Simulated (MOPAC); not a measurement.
# SiN2H6O (SMILES N[SiH](N)O): MNDOD

What is the vertical ionisation energy of SiN2H6O at MNDOD? 

Program for the calculation: MOPAC 23.2.5.

6 further runs of the same task are left out: 6 set aside as unsound or not needed.

## (1) The structure to begin with

The species is SiN2H6O (10 atoms), meant as a singlet with charge 0. SMILES: `N[SiH](N)O`. Geometry: optimised at MNDOD. This is one conformer, not always the lowest.

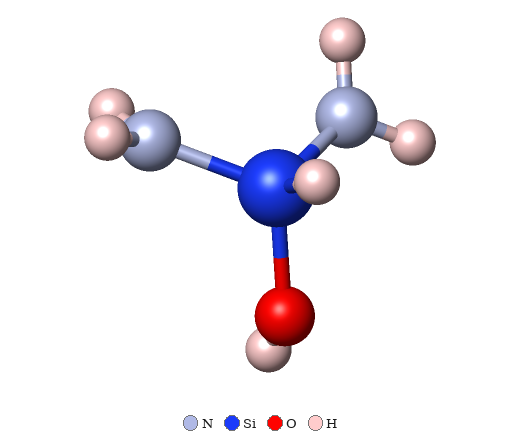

Viewed from a chosen angle; nitrogen light blue, silicon blue, oxygen red, hydrogen pink.

## (2) Vibrational wavenumbers at MNDOD

The input, mol.mop:

```
MNDOD FORCE THERMO(298,398,100) AUX(PRECISION=9) THREADS=1
frequencies of H6N2OSi

N     -0.788286 1     1.305194 1    -0.090519 1
Si     0.489803 1     0.095828 1     0.092594 1
N     -0.213082 1    -1.350294 1     0.810295 1
O      1.217223 1    -0.166741 1    -1.435370 1
H     -0.701009 1     2.093966 1    -0.701113 1
H     -1.462813 1     1.500399 1     0.622374 1
H      1.569958 1     0.503984 1     0.923627 1
H     -1.149129 1    -1.669323 1     0.668826 1
H      0.280046 1    -1.952845 1     1.437215 1
H      0.807983 1    -0.401942 1    -2.250090 1
```

Launch:

```
$ mopac mol.mop
```

mol.out (excerpt; [...] marks lines left out):

```text
MOPAC v23.2.5
MNDOD CALCULATION RESULTS
[...]
           Empirical Formula: H6 N2 O Si  =    10 atoms
      MOLECULAR POINT GROUP   :   C1
[...]
 DIPOLE           X         Y         Z       TOTAL
 POINT-CHG.    -0.768     0.729     0.613     1.224
 HYBRID        -0.594     0.636     0.115     0.878
 SUM           -1.362     1.366     0.728     2.062
          GRADIENT NORM =   0.01891
[...]
          ZERO POINT ENERGY      48.496 KCAL/MOL
[...]
 FREQUENCY           139.21         N  3 -- H  8         +27.1% (132.5%)      0.3%
[...]
 FREQUENCY           177.89         N  3 -- H  9         +29.6% ( 94.4%)      0.0%
[...]
 FREQUENCY          3620.22         N  3 -- H  9         +54.7% ( 75.5%)     98.0%
[...]
 FREQUENCY          3639.86         N  1 -- H  6         +57.0% ( 74.6%)     97.9%
[...]
 FREQUENCY          3648.54         N  3 -- H  8         +54.6% ( 73.0%)     97.5%
[...]
 FREQUENCY          4040.74         O  4 -- H 10         +99.6% (100.0%)     99.9%
[...]
   TEMP. (K)   PARTITION FUNCTION   H.O.F.    ENTHALPY  HEAT CAPACITY ENTROPY
                                   KCAL/MOL   CAL/MOLE    CAL/K/MOL  CAL/K/MOL
 298.00  VIB.     0.1849D+02                  2582.5321    17.6599    14.4630
         ROT.     0.7754D+05                   888.3052     2.9809    25.3546
         INT.     0.1433D+07                  3470.8373    20.6408    39.8176
         TRA.     0.6679D+27                  1480.5087     4.9681    38.9807
         TOT.                      -98.600    4951.3460    25.6090    78.7983
 298.00  VIB.     0.1849D+02                  2582.5321    17.6599    14.4630
         ROT.     0.7754D+05                   888.3052     2.9809    25.3546
[...]
           FORCE CONSTANT IN CARTESIAN COORDINATES (Millidynes/A)
    ATOM   CHEMICAL       X               Y               Z
   NUMBER   SYMBOL  FORCE CONSTANT  FORCE CONSTANT  FORCE CONSTANT
      1       N       10.104271        7.745137        3.430794
      2      Si        7.037675        7.244616        6.645504
      3       N        7.682544       10.438489        3.266317
      4       O        1.463349        1.920468       11.690596
      5       H        2.851407        4.813384        0.795354
      6       H        2.907443        3.118564        2.462491
      7       H        0.897248        1.056378        2.216297
      8       H        2.205062        4.741645        1.517929
      9       H        5.162152        1.615609        1.668891
     10       H        0.560149        0.269315        8.719223
[...]
 * JOB ENDED NORMALLY *
[...]
```

Run time: 0.16 s. Hardware: 1 thread of Arm Neoverse V2, shared host.

## (3) The doublet cation: the energy at MNDOD

The input, calc.mop:

```
MNDOD CHARGE=1 DISP 1SCF DOUBLET UHF AUX(PRECISION=9) THREADS=1
H6N2OSi energy

N -0.788286 1 1.305194 1 -0.090519 1
Si 0.489803 1 0.095828 1 0.092594 1
N -0.213082 1 -1.350294 1 0.810295 1
O 1.217223 1 -0.166741 1 -1.435370 1
H -0.701009 1 2.093966 1 -0.701113 1
H -1.462813 1 1.500399 1 0.622374 1
H 1.569958 1 0.503984 1 0.923627 1
H -1.149129 1 -1.669323 1 0.668826 1
H 0.280046 1 -1.952845 1 1.437215 1
H 0.807983 1 -0.401942 1 -2.250090 1
```

Launch:

```
$ mopac calc.mop
```

calc.out (excerpt; [...] marks lines left out):

```text
MOPAC v23.2.5
MNDOD CALCULATION RESULTS
[...]
           Empirical Formula: H6 N2 O Si  =    10 atoms
      MOLECULAR POINT GROUP   :   C1
[...]
     SCF FIELD WAS ACHIEVED
[...]
                              SUM =        138.21033 KCAL/MOL = FINAL HEAT OF FORMATION
          TOTAL ENERGY            =       -900.89593 EV
          ELECTRONIC ENERGY       =      -2567.30527 EV
          CORE-CORE REPULSION     =       1666.40935 EV
          COSMO AREA              =        110.96 SQUARE ANGSTROMS
          COSMO VOLUME            =         97.07 CUBIC ANGSTROMS
          IONIZATION POTENTIAL    =         15.631967 EV
          ALPHA SOMO LUMO (EV)    =        -15.639 -5.267
          BETA  SOMO LUMO (EV)    =        -15.632 -9.561
          NO. OF ALPHA ELECTRONS  =         13
          NO. OF BETA  ELECTRONS  =         12
          MOLECULAR WEIGHT        =         78.1457         POINT GROUP:  C1
[...]
              NET ATOMIC CHARGES AND DIPOLE CONTRIBUTIONS
  ATOM NO.   TYPE          CHARGE      No. of ELECS.   s-Pop       p-Pop       d-Pop
    1          N          -0.007300        5.0073     1.54930     3.45800
    2         Si           1.004185        2.9958     0.92119     1.59325     0.48137
    3          N          -0.595838        5.5958     1.49253     4.10331
    4          O          -0.436221        6.4362     1.74778     4.68844
    5          H           0.245898        0.7541     0.75410
    6          H           0.244413        0.7556     0.75559
    7          H          -0.159331        1.1593     1.15933
    8          H           0.198599        0.8014     0.80140
    9          H           0.231549        0.7685     0.76845
   10          H           0.274045        0.7260     0.72595
 DIPOLE           X         Y         Z       TOTAL
 POINT-CHG.    -4.158     4.218     0.197     5.926
 HYBRID        -1.207     0.080    -0.125     1.216
 SUM           -5.365     4.299     0.072     6.875
[...]
                    (S**2)  =    0.755686
[...]
 * JOB ENDED NORMALLY *
[...]
```

Wall time 0.04 s (1 thread of Arm Neoverse V2, shared host).

## (4) What came out

Level: MNDOD.

| quantity | value |
| --- | --- |
| run 2, MNDOD: heat of formation | -98.6 kcal/mol |
| run 2, MNDOD: lowest harmonic wavenumber | 139 cm⁻¹ |
| run 2, MNDOD: highest harmonic wavenumber | 4041 cm⁻¹ |
| run 2, MNDOD: zero-point energy | 202.9 kJ/mol |
| doublet cation: total energy | -33.10731 Eh |
| doublet cation: HOMO energy (over α and β) | -15.63 eV |
| doublet cation: LUMO energy (over α and β) | -9.56 eV |
| doublet cation: heat of formation | 138.2 kcal/mol |
| doublet cation: ⟨S²⟩ | 0.756 |
| vertical ionisation energy (to the doublet cation) | 10.269 eV |

In words: The vertical ionisation energy comes to 10.27 eV (991 kJ/mol). All 24 modes (run 2, MNDOD) are real, so the shape is a minimum at this level.
